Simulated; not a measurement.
# P2S3: a trial structure relaxed

Where does P2S3 go from the start given, tetradymite type (R-3m, No. 166)?

Method: DFT PBE, scalar-relativistic, plane waves, PAW.

1 further run of the same task is left out (it didn't finish).

## 1. The system as given

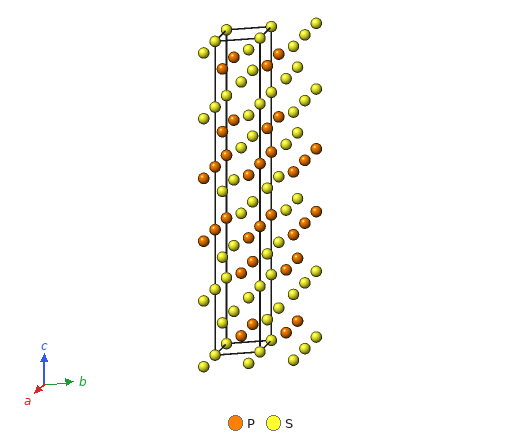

Start, viewed slightly off an axis; phosphorus orange, sulfur yellow. 2×2×1 cells are drawn. Atoms on the faces are drawn again on the opposite ones. The cell drawn here is the conventional one.

As a file:

```
CELL_PARAMETERS angstrom
2.00852 1.15962 9.31050
-2.00852 1.15962 9.31050
0.00000 -2.31924 9.31050
ATOMIC_POSITIONS crystal
P 0.40000 0.40000 0.40000
P 0.60000 0.60000 0.60000
S 0.00000 0.00000 0.00000
S 0.20950 0.20950 0.20950
S 0.79050 0.79050 0.79050
```

## 2. A first look at the start

Contents of input.yaml:

```yaml
crystal:
  lattice:
    - [2.008518571, 1.1596187376, 9.3105024088]
    - [-2.008518571, 1.1596187376, 9.3105024088]
    - [0.0, -2.3192374752, 9.3105024088]
  atoms:
    - { symbol: P, position: [0.4, 0.4, 0.4] }
    - { symbol: P, position: [0.6, 0.6, 0.6] }
    - { symbol: S, position: [0.0, 0.0, 0.0] }
    - { symbol: S, position: [0.2095, 0.2095, 0.2095] }
    - { symbol: S, position: [0.7905, 0.7905, 0.7905] }
basis:
  ecutwfc: 420
kpoints:
  mp_grid: { grid: [6, 6, 6] }
hamiltonian:
  xc: pbe
scf:
  occupations: { method: gaussian, width: 0.1 }
  lower_state_search: "off"
output:
  forces: true
  stress: true
  eigenvalues: true
```

Command:

```sh
dft run input.yaml --threads 1 --pin off --max-ram 2560MiB --backend cpu --events-out ev --progress --plain --runs-dir out
```

The log of the run, shortened:

```text
Warning: RAYON_NUM_THREADS=1 ignored (pool sized by the plan → 1); use --threads N
[...]
Pseudopotentials: kind: paw
Pseudopotential: P, paw, valence charge 5, recommended cutoff 420 eV (normal), P.paw
Pseudopotential: S, paw, valence charge 6, recommended cutoff 420 eV (normal), S.paw
Functional definition: PBE
[...]
Crystal: 5 atoms, lattice volume = 130.111 Å³
Basis set: ecut = 420 eV, 2533 PW (Γ), FFT grids on a1−a3, a2−a3, a3, exchange–correlation on 54×54×144 points (8 copies of the dense FFT grid, shifted against one another)
Bands: 19, of which v1, the nominal top of the filled ones, is band 14 counted from 1 (13 counted from 0)
Symmetry: 12 space group operations
[...]
Fermi energy:    3.223755 eV
[...]
--- Forces (eV/Å), atoms counted from 1 ---
  atom   1  P      0.00000000     0.00000000     0.90325259
  atom   2  P     -0.00000000    -0.00000000    -0.90325259
  atom   3  S     -0.00000000     0.00000000    -0.00000000
  atom   4  S      0.00000000     0.00000000     2.23857562
  atom   5  S     -0.00000000    -0.00000000    -2.23857562
[...]
--- Stress (GPa, compression-positive) ---
      -14.904801       0.000000      -0.000000
        0.000000     -14.904801      -0.000000
       -0.000000      -0.000000     -16.335716
  P = ⅓ Tr σ = -15.3818 GPa (-153.818 kbar)
--- Band table (eV; the first three rows and the last of 32) ---
  k-point 0: bands = ["-9.8070", "-9.0266", "-8.6922", "-5.5712", "-4.9793", "1.2218", "1.3420", "1.6395", "1.6395", "1.7015", "1.7015", "2.3899", "2.3899", "3.1728", "3.2744", "3.7542", "3.7542", "4.8435", "4.8435"]
[...]
```

Run time: 2.1 s. Hardware: 1 thread of Intel Xeon 6975P-C (Granite Rapids), shared host; peak memory 0.41 GiB.

From the probe: pressure -15.4 GPa, largest force 2.24 eV/Å, gap on this mesh 0.10 eV. Stress or forces are large, so a loose relaxation on a coarse mesh comes first.

## 3. A loose first relaxation

Edit input.yaml of step 2 so:

```diff
@@ -24 +24,6 @@
   eigenvalues: true
+relax:
+  adjacent_minimum: "off"
+  f_tol: 0.04
+  max_steps: 70
+  cell: { stress_tol: 0.4 }
```

Command:

```sh
dft run input.yaml --threads 1 --pin off --max-ram 2560MiB --backend cpu --events-out ev --progress --plain --runs-dir out
```

The log of the run:

```text
Warning: RAYON_NUM_THREADS=1 ignored (pool sized by the plan → 1); use --threads N
basis.fft_grid_basis auto: the FFT boxes are laid along the combinations [[1, 0, -1], [0, 1, -1], [0, 0, 1]] of the cell's own vectors, 4.017, 4.017 and 9.595 Å long. The dense box has 27×27×72 points. Along the cell's own vectors, as sized, it would have 72×72×72, 7.11 times as many. Of the 12 symmetry operations that the crystal satisfies within crystal.symmetry.tolerance (time reversal apart; of a slab, those that keep its plane) the dense box along the cell's own vectors carries 12, and the one as laid loses 8 of those. basis.fft_grid_basis: typed keeps the cell's own vectors: state it where this run's energies or levels are differenced outside the engine with another run's, or held beside a run that keeps those vectors.
Engine: dft, x86_64-unknown-linux-gnu
Pseudopotentials: kind: paw
Pseudopotential: P, paw, valence charge 5, recommended cutoff 420 eV (normal), P.paw
Pseudopotential: S, paw, valence charge 6, recommended cutoff 420 eV (normal), S.paw
Functional definition: PBE
  parameter kappa = 0.804
  parameter beta = 0.06672455060314922
  exchange = pbe_x(kappa = kappa, mu = beta*pi^2/3)
  correlation = pbe_c(beta = beta)
Crystal: 5 atoms, lattice volume = 130.111 Å³
Basis set: ecut = 420 eV, 2533 PW (Γ), FFT grids on a1−a3, a2−a3, a3, exchange–correlation on 54×54×144 points (8 copies of the dense FFT grid, shifted against one another)
Bands: 19, of which v1, the nominal top of the filled ones, is band 14 counted from 1 (13 counted from 0)
Symmetry: 12 space group operations
Space group: R-3m (ITA 166), of the structure as read, at distance tolerance 5.1e-5 Å
k-points: 32 of 216
Non-local potential: P, projectors of the file, l = 0: 2, l = 1: 2, l = 2: 2
Non-local potential: S, projectors of the file, l = 0: 2, l = 1: 2, l = 2: 2
PAW form: soft (Blöchl's): semilocal exchange-correlation on the pseudo side does not see the compensation charge
PAW one-centre angular grid: P, 110 points (default); XC on 64 Gauss nodes
PAW one-centre angular grid: S, 110 points (default); XC on 64 Gauss nodes
Initial density: superposition of atomic densities (neutral atoms: chi_scale 0, normalization atom), corrected by the library's trained network
Initial wavefunctions: pseudopotential atomic-orbital guess
Functional: x = pbe(κ = 0.804, μ = 0.2195149727645171), c = pbe(β = 0.06672455060314922)
SCF iter   1: F=—  HF=-4213.569240 eV  |F-HF|=—  |Δ(HF+E_count)|=         —  Δρ=3.42e-3  dr2=4.69e-2  ethr=1.77e-3  ⟨swp⟩=7.2  Hψ=3262  notcnv=0
preconditioner: auto → Resta (q_TF=auto, 2.112 Å⁻¹)  ε∞=7.4  [insulator: Δε(μ)=0.125 eV  Ē_g=6.798 eV  σ=0.100 eV  W_gap=0.62  n_scr=24 (ndim 8)  ℏωp=17.2 eV  f_vac=0.001  D(μ)=0.07/eV (n_scr^D=0)  ε∞_Penn≈7.4]
SCF iter   2: F=—  HF=-4213.564562 eV  |F-HF|=—  |Δ(HF+E_count)|=   4.68e-3  Δρ=1.81e-3  dr2=1.12e-2  ethr=1.67e-4  ⟨swp⟩=2.2  Hψ=1087  notcnv=0  defer=2
SCF iter   3: F=—  HF=-4213.563629 eV  |F-HF|=—  |Δ(HF+E_count)|=   9.33e-4  Δρ=3.57e-4  dr2=2.31e-4  ethr=4.01e-5  ⟨swp⟩=2.0  Hψ=854  notcnv=0  defer=2
SCF iter   4: F=—  HF=-4213.563759 eV  |F-HF|=—  |Δ(HF+E_count)|=   1.30e-4  Δρ=6.55e-5  dr2=9.05e-6  ethr=8.26e-7  ⟨swp⟩=2.4  Hψ=1021  notcnv=0  defer=2
SCF iter   5: F=—  HF=-4213.563762 eV  |F-HF|=—  |Δ(HF+E_count)|=   2.47e-6  Δρ=1.67e-5  dr2=6.50e-7  ethr=3.23e-8  ⟨swp⟩=2.2  Hψ=1038  notcnv=0  defer=2
SCF iter   6: F=-4213.563763 eV  HF=-4213.563763 eV  |F-HF|=3.04e-8  |Δ(HF+E_count)|=   1.30e-6  Δρ=3.14e-6  dr2=2.47e-8  ethr=3.57e-10  ⟨swp⟩=9.5  Hψ=3500  notcnv=0
SCF 1 converged in 6 iterations: F = -4213.563763 eV  dr2 = 2.47e-8
relax step   1: F+E_penalty+E_count = -4213.56376319 eV  Δ(F+E_penalty+E_count) = +0.000e0 eV  max|allowed force component| = 2.239e0 eV/Å  Δτ_max = 0.0000 Å  P = -15.382 GPa  Ω = 130.111 Å³  (6 SCF iters, dr2 threshold 1.00e-7 eV, accepted)
Crystal: 5 atoms, lattice volume = 113.031 Å³
Basis set: ecut = 420 eV, 2201 PW (Γ), FFT grids on a1−a3, a2−a3, a3, exchange–correlation on 54×54×144 points (8 copies of the dense FFT grid, shifted against one another)
Initial density: handed on by an earlier stage of this run
Initial wavefunctions: those handed on with the density
iter 1 solved again at ethr=1.13e-3 eV; its pass at ethr=3.10e-3 eV (dr2=3.16e-1 eV) is discarded
SCF iter   1: F=—  HF=-4215.746535 eV  |F-HF|=—  |Δ(HF+E_count)|=         —  Δρ=9.79e-3  dr2=3.15e-1  ethr=1.13e-3  ⟨swp⟩=1.2  Hψ=4582  notcnv=0
preconditioner: auto → Resta (q_TF=auto, 2.162 Å⁻¹)  ε∞=6.7  [insulator: Δε(μ)=0.158 eV  Ē_g=7.729 eV  σ=0.100 eV  W_gap=0.73  n_scr=24 (ndim 8)  ℏωp=18.5 eV  f_vac=0.000  D(μ)=0.08/eV (n_scr^D=0)  ε∞_Penn≈6.7]
SCF iter   2: F=—  HF=-4215.705042 eV  |F-HF|=—  |Δ(HF+E_count)|=   4.15e-2  Δρ=4.74e-3  dr2=6.87e-2  ethr=1.12e-3  ⟨swp⟩=1.4  Hψ=648  notcnv=0
SCF iter   3: F=—  HF=-4215.694355 eV  |F-HF|=—  |Δ(HF+E_count)|=   1.07e-2  Δρ=9.99e-4  dr2=1.24e-3  ethr=2.45e-4  ⟨swp⟩=2.7  Hψ=1006  notcnv=0
SCF iter   4: F=—  HF=-4215.694913 eV  |F-HF|=—  |Δ(HF+E_count)|=   5.58e-4  Δρ=2.00e-4  dr2=1.36e-4  ethr=4.42e-6  ⟨swp⟩=2.2  Hψ=1007  notcnv=0
SCF iter   5: F=—  HF=-4215.694925 eV  |F-HF|=—  |Δ(HF+E_count)|=   1.15e-5  Δρ=5.88e-5  dr2=7.70e-6  ethr=4.84e-7  ⟨swp⟩=2.2  Hψ=949  notcnv=0
SCF iter   6: F=-4215.694932 eV  HF=-4215.694932 eV  |F-HF|=2.58e-7  |Δ(HF+E_count)|=   6.90e-6  Δρ=1.02e-5  dr2=2.43e-7  ethr=1.79e-9  ⟨swp⟩=6.1  Hψ=3647  notcnv=0
SCF 2 converged in 6 iterations: F = -4215.694932 eV  dr2 = 2.43e-7
relax step   2: F+E_penalty+E_count = -4215.69493193 eV  Δ(F+E_penalty+E_count) = -2.131e0 eV  max|allowed force component| = 1.008e0 eV/Å  Δτ_max = 0.1774 Å  P = -12.050 GPa  Ω = 113.031 Å³  energy of the carried Pulay correction = +6.793e-4 eV  (6 SCF iters, dr2 threshold 5.00e-7 eV, accepted)
Crystal: 5 atoms, lattice volume = 99.091 Å³
Basis set: ecut = 420 eV, 1901 PW (Γ), FFT grids on a1−a3, a2−a3, a3, exchange–correlation on 54×54×144 points (8 copies of the dense FFT grid, shifted against one another)
iter 1 solved again at ethr=1.43e-4 eV; its pass at ethr=3.10e-3 eV (dr2=3.99e-2 eV) is discarded
SCF iter   1: F=—  HF=-4216.752933 eV  |F-HF|=—  |Δ(HF+E_count)|=         —  Δρ=5.95e-3  dr2=3.98e-2  ethr=1.43e-4  ⟨swp⟩=1.8  Hψ=4642  notcnv=0
preconditioner: auto → Resta (q_TF=auto, 2.210 Å⁻¹)  ε∞=6.3  [insulator: Δε(μ)=0.285 eV  Ē_g=8.578 eV  σ=0.100 eV  W_gap=0.95  n_scr=18 (ndim 8)  ℏωp=19.7 eV  f_vac=0.000  D(μ)=0.07/eV (n_scr^D=0)  ε∞_Penn≈6.3]
SCF iter   2: F=—  HF=-4216.747905 eV  |F-HF|=—  |Δ(HF+E_count)|=   5.03e-3  Δρ=3.48e-3  dr2=1.40e-2  ethr=1.42e-4  ⟨swp⟩=1.1  Hψ=610  notcnv=0
SCF iter   3: F=—  HF=-4216.746735 eV  |F-HF|=—  |Δ(HF+E_count)|=   1.17e-3  Δρ=4.87e-4  dr2=2.20e-4  ethr=4.99e-5  ⟨swp⟩=2.4  Hψ=985  notcnv=0
SCF iter   4: F=—  HF=-4216.746903 eV  |F-HF|=—  |Δ(HF+E_count)|=   1.68e-4  Δρ=1.32e-4  dr2=3.22e-5  ethr=7.86e-7  ⟨swp⟩=2.3  Hψ=1078  notcnv=0
SCF iter   5: F=—  HF=-4216.746905 eV  |F-HF|=—  |Δ(HF+E_count)|=   1.90e-6  Δρ=3.07e-5  dr2=1.08e-6  ethr=1.15e-7  ⟨swp⟩=2.6  Hψ=1092  notcnv=0
SCF iter   6: F=-4216.746906 eV  HF=-4216.746906 eV  |F-HF|=8.07e-8  |Δ(HF+E_count)|=   1.81e-6  Δρ=6.45e-6  dr2=4.08e-8  ethr=1.79e-9  ⟨swp⟩=7.3  Hψ=3228  notcnv=0
SCF 3 converged in 6 iterations: F = -4216.746906 eV  dr2 = 4.08e-8
relax step   3: F+E_penalty+E_count = -4216.74690648 eV  Δ(F+E_penalty+E_count) = -1.052e0 eV  max|allowed force component| = 6.296e-1 eV/Å  Δτ_max = 0.0930 Å  P = -6.360 GPa  Ω = 99.091 Å³  energy of the carried Pulay correction = +1.309e-3 eV  (6 SCF iters, dr2 threshold 5.00e-7 eV, accepted)
[... 11 lines left out ...]
relax step   4: F+E_penalty+E_count = -4217.09068548 eV  Δ(F+E_penalty+E_count) = -3.438e-1 eV  max|allowed force component| = 3.560e-1 eV/Å  Δτ_max = 0.1759 Å  P = +2.280 GPa  Ω = 88.510 Å³  energy of the carried Pulay correction = +1.841e-3 eV  (6 SCF iters, dr2 threshold 5.00e-7 eV, accepted)
[... 12 lines left out ...]
relax step   5: F+E_penalty+E_count = -4217.14994107 eV  Δ(F+E_penalty+E_count) = -5.926e-2 eV  max|allowed force component| = 2.980e-1 eV/Å  Δτ_max = 0.1411 Å  P = +0.735 GPa  Ω = 94.436 Å³  energy of the carried Pulay correction = +1.537e-3 eV  (7 SCF iters, dr2 threshold 5.00e-7 eV, accepted)
[... 11 lines left out ...]
relax step   6: F+E_penalty+E_count = -4217.16827119 eV  Δ(F+E_penalty+E_count) = -1.833e-2 eV  max|allowed force component| = 5.859e-2 eV/Å  Δτ_max = 0.0191 Å  P = -0.026 GPa  Ω = 95.852 Å³  energy of the carried Pulay correction = +1.467e-3 eV  (6 SCF iters, dr2 threshold 5.00e-7 eV, accepted)
[... 12 lines left out ...]
relax step   7: F+E_penalty+E_count = -4217.17457362 eV  Δ(F+E_penalty+E_count) = -6.302e-3 eV  max|allowed force component| = 5.700e-2 eV/Å  Δτ_max = 0.0707 Å  P = +0.275 GPa  Ω = 97.638 Å³  energy of the carried Pulay correction = +1.379e-3 eV  (7 SCF iters, dr2 threshold 2.15e-7 eV, accepted)
[... 12 lines left out ...]
relax step   8: F+E_penalty+E_count = -4217.17732648 eV  Δ(F+E_penalty+E_count) = -2.753e-3 eV  max|allowed force component| = 1.612e-2 eV/Å  Δτ_max = 0.0506 Å  P = +0.154 GPa  Ω = 99.561 Å³  energy of the carried Pulay correction = +1.287e-3 eV  (7 SCF iters, dr2 threshold 2.03e-7 eV, accepted)
[... 13 lines left out ...]
relax step   9: F+E_penalty+E_count = -4217.17834385 eV  Δ(F+E_penalty+E_count) = -1.017e-3 eV  max|allowed force component| = 5.896e-3 eV/Å  Δτ_max = 0.0486 Å  P = +0.039 GPa  Ω = 101.454 Å³  energy of the carried Pulay correction = +1.197e-3 eV  (8 SCF iters, accepted)
Basis set: ecut = 420 eV, 1983 PW (Γ), FFT grids on a1−a3, a2−a3, a3, exchange–correlation on 48×48×144 points (8 copies of the dense FFT grid, shifted against one another)
Initial wavefunctions: pseudopotential atomic-orbital guess (no wavefunctions were taken with the density)
iter 1 solved again at ethr=3.86e-7 eV; its pass at ethr=3.10e-3 eV (dr2=1.08e-4 eV) is discarded
SCF iter   1: F=—  HF=-4217.177676 eV  |F-HF|=—  |Δ(HF+E_count)|=         —  Δρ=7.90e-5  dr2=5.00e-7  ethr=3.86e-7  ⟨swp⟩=3.9  Hψ=5820  notcnv=0
preconditioner: auto → Resta (q_TF=auto, 2.201 Å⁻¹)  ε∞=5.4  [insulator: Δε(μ)=0.625 eV  Ē_g=9.309 eV  σ=0.100 eV  W_gap=1.00  n_scr=18 (ndim 8)  ℏωp=19.5 eV  f_vac=0.092  D(μ)=0.00/eV (n_scr^D=0)  ε∞_Penn≈5.4]
SCF iter   2: F=—  HF=-4217.177696 eV  |F-HF|=—  |Δ(HF+E_count)|=   1.96e-5  Δρ=4.12e-5  dr2=1.37e-7  ethr=1.78e-9  ⟨swp⟩=2.9  Hψ=1210  notcnv=0
SCF iter   3: F=—  HF=-4217.177697 eV  |F-HF|=—  |Δ(HF+E_count)|=   1.45e-6  Δρ=2.52e-6  dr2=2.81e-8  ethr=4.90e-10  ⟨swp⟩=2.0  Hψ=1054  notcnv=0
SCF iter   4: F=-4217.177697 eV  HF=-4217.177697 eV  |F-HF|=2.71e-10  |Δ(HF+E_count)|=   2.68e-9  Δρ=7.21e-7  dr2=2.01e-10  ethr=1.14e-11  ⟨swp⟩=5.9  Hψ=3220  notcnv=0
SCF 10 converged in 4 iterations: F = -4217.177697 eV  dr2 = 2.01e-10
relax step  10: F+E_penalty+E_count = -4217.17769733 eV  Δ(F+E_penalty+E_count) = +6.465e-4 eV  max|allowed force component| = 5.937e-3 eV/Å  Δτ_max = 0.0000 Å  P = +0.043 GPa  Ω = 101.454 Å³  stress off target by 1.10e-1 GPa  SCF on the basis re-selected at this cell (its energy is not comparable with the rows above)  (4 SCF iters)
basis re-selected at this cell: Δ(F+E_penalty+E_count) = +6.465e-4 eV, ΔP = +0.004 GPa vs the last step (what re-selecting the basis moved, of the pressure what is left beyond the Pulay correction that the steps carried, after the strain that the cell walked since its last selection, with what the two solves' SCF thresholds leave and, on support functions, any second-order correction that the steps lacked; it is no measure of the basis error at this ecutwfc). The dense FFT grid was sized anew with the basis: this SCF ran on 24×24×72 points, the steps before it on 27×27×72, so part of this shift can come from that change (see relax.cell in the input reference). This SCF's stress stands 1.10e-1 GPa from its target on what of the cell is left free (relax.cell.stress_tol is 4.00e-1 GPa) and its largest allowed force component is 5.94e-3 eV/Å (relax.f_tol is 4.00e-2 eV/Å): within both
SCF converged after 4 iterations
Free energy (F): -4217.177697 eV
Harris-Foulkes:  -4217.177697 eV  (|F-HF|=2.71e-10)
Internal energy: -4217.177697 eV  (E = F + TS)
E sigma→0 (E₀):  -4217.177697 eV
Entropy (-TS):   -0.000000 eV (-0.000 meV/atom)
Fermi energy:    6.760260 eV
--- Per-component energies (eV) ---
  E_band       = -10.950659
  E_kinetic    = 454.568002
  E_local      = -888.748690  (includes V_loc(G=0)·N_el)
  E_nonlocal   = 153.946666
  E_hartree    = 339.740683
  E_xc         = -411.520529
  E_vxc        = -380.497134  (∫ρ·V_xc dr)
  E_paw        = -2939.073930  (= ΣΔE_a)
  E_vpaw       = -29.701056  (= ΣTr[D̂ρ^β])
  E_aug_tail   = 0.000013  (compensation charges beyond the density's cutoff)
  E_ewald      = -926.089912
  E_smearing   = -0.000000  (= −TS)
  E_closure    = 0.000000  (closes the sum)
  Σ components = -4217.177697   (vs F -4217.177697, Δ=0.00e0)
--- Forces (eV/Å), atoms counted from 1 ---
  atom   1  P      0.00000000    -0.00000000    -0.00114044
  atom   2  P     -0.00000000     0.00000000     0.00114044
  atom   3  S      0.00000000    -0.00000000    -0.00000000
  atom   4  S      0.00000000     0.00000000    -0.00593650
  atom   5  S      0.00000000    -0.00000000     0.00593650
  max |Σ_I F_I| component: 2.65e-31 eV/Å
--- Stress (GPa, compression-positive) ---
        0.009184       0.000000       0.000000
        0.000000       0.009184       0.000000
        0.000000       0.000000       0.109813
  P = ⅓ Tr σ = 0.0427 GPa (0.427 kbar)
--- Band table (eV; the first three rows and the last of 32) ---
  k-point 0: bands = ["-10.1501", "-9.2568", "-7.5018", "-3.2011", "-0.6353", "3.5368", "3.6485", "3.6485", "3.7343", "3.7343", "4.3342", "4.3342", "4.8897", "6.1057", "7.0711", "7.0911", "7.0911", "8.7416", "8.7416"]
  k-point 1: bands = ["-9.7762", "-8.9095", "-7.2642", "-3.1479", "-1.1921", "1.4358", "2.2008", "2.6829", "2.7926", "3.2695", "3.8022", "4.5758", "5.2364", "6.2360", "7.6202", "7.6460", "8.3820", "9.1479", "9.2500"]
  k-point 2: bands = ["-8.7066", "-7.9626", "-6.7954", "-3.8200", "-2.7785", "-0.4896", "0.9224", "1.7696", "2.0636", "2.5075", "3.4625", "3.9401", "4.3247", "5.8299", "7.5138", "8.1105", "8.6989", "9.7308", "10.1819"]
  k-point 31: bands = ["-10.1440", "-9.2743", "-7.4770", "-3.2821", "-0.4628", "3.1458", "3.6468", "3.6468", "3.7378", "3.7378", "4.3307", "4.3307", "5.3927", "5.8707", "7.0975", "7.1034", "7.1034", "8.7224", "8.7224"]
--- Relaxed structure (9 steps of the walk, 9 accepted, 1 SCFs on fresh bases) ---
  F+E_penalty+E_count = -4217.17769733 eV   max|allowed force component| = 5.937e-3 eV/Å   (the final SCF, on the basis selected at the relaxed cell)
  cell:  # Å, volume = 101.4539 Å³
    - [1.7295717047230443, 0.9985686893046084, 9.790414767595017]
    - [-1.7295717047230443, 0.9985686893046084, 9.790414767595017]
    - [-2.3396174673454843e-32, -1.9971373786092186, 9.790414767595017]
  atoms:
    - { symbol: P, position: [0.387240908122525, 0.387240908122525, 0.387240908122525] }
    - { symbol: P, position: [0.6127590918774747, 0.6127590918774747, 0.6127590918774747] }
    - { symbol: S, position: [-8.570673889683007e-19, -8.570673889683065e-19, -8.570673889683022e-19] }
    - { symbol: S, position: [0.2348155050083564, 0.2348155050083564, 0.23481550500835632] }
    - { symbol: S, position: [0.7651844949916435, 0.7651844949916435, 0.7651844949916435] }
```

Wall time 25 s (1 thread of Intel Xeon 6975P-C (Granite Rapids), shared host); peak memory 0.44 GiB.

Step by step:

| step | energy from step 1 (eV/cell) | largest force component (eV/Å) | pressure (GPa) | volume (Å³) |
| --- | --- | --- | --- | --- |
| 1 | 0.0000 | 2.2386 | -15.38 | 130.11 |
| 2 | -2.1312 | 1.0083 | -12.05 | 113.03 |
| 3 | -3.1831 | 0.6296 | -6.36 | 99.09 |
| 4 | -3.5269 | 0.3560 | 2.28 | 88.51 |
| 5 | -3.5862 | 0.2980 | 0.73 | 94.44 |
| 6 | -3.6045 | 0.0586 | -0.03 | 95.85 |
| 7 | -3.6108 | 0.0570 | 0.27 | 97.64 |
| 8 | -3.6136 | 0.0161 | 0.15 | 99.56 |
| 9 | -3.6146 | 0.0059 | 0.04 | 101.45 |
| 10 | -3.6139 | 0.0059 | 0.04 | 101.45 |

Step 1 is the start. Step 10 repeats the geometry before it on a plane-wave basis chosen anew for that cell, so its energy need not be comparable with the rows above.

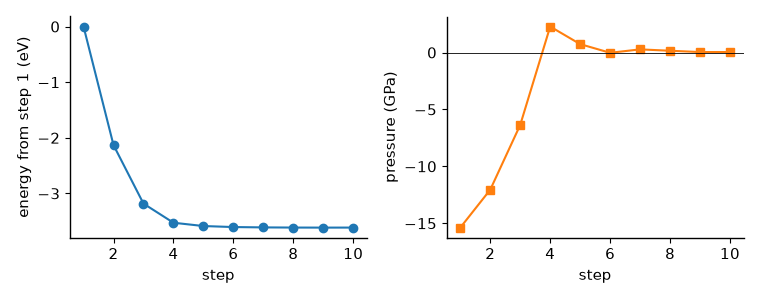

Energy and pressure along the relaxation.

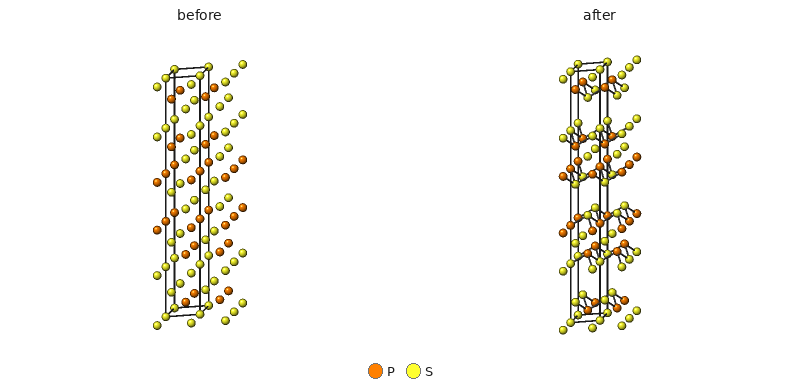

Before and after, at one scale.

Lengths and angles in the start's conventional setting:

|  | before | after | change |
| --- | --- | --- | --- |
| a (Å) | 4.017 | 3.459 | -13.9 % |
| b (Å) | 4.017 | 3.459 | -13.9 % |
| c (Å) | 27.932 | 29.371 | +5.2 % |
| volume (Å³/atom) | 26.02 | 20.29 | -22.0 % |
| shortest distance (Å) | 2.816 | 2.389 | -15.2 % |
| space group (0.01 Å) | R-3m | R-3m | same |

Forces and stress were held to the start's 12 operations: a distortion of lower symmetry was not tested.

[end of part 1 of 3]
